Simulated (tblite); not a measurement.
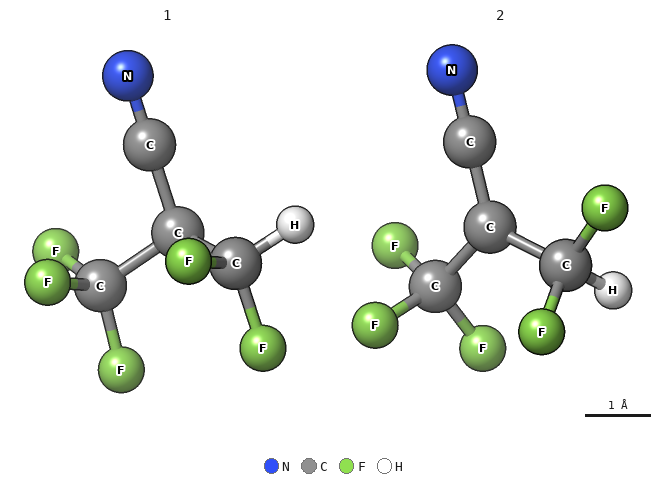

Two geometries of C₄HF₅N (multiplicity 2), drawn at one scale. One is the start of a relaxation, the other its converged end. Style: ball-and-stick. Shown at a tilt.

The calculation used GFN2-xTB geometry optimisation, gas phase in tblite. 

**Which geometry has the lower energy?**

Structure 2 is the relaxed one. Over 170 geometry steps the energy falls by 20.5 kcal/mol. The largest move after the best rigid fit is that of an F atom, 1.58 Å. Largest moves by element: F 1.58 Å, H 1.27 Å, C 0.57 Å, N 0.22 Å. Among the contacts that change: C–C 1.473 → 1.369 Å, C–F 1.395 → 1.334 Å, C–F 1.408 → 1.352 Å, C–C 1.485 → 1.504 Å. Bond angles that change, for instance: C–C–C 109.1° → 122.5°, C–C–C 107.9° → 120.2°, F–C–H 112.9° → 108.2°. The run took 1 s on 1 thread of Arm Neoverse V1 (shared host).
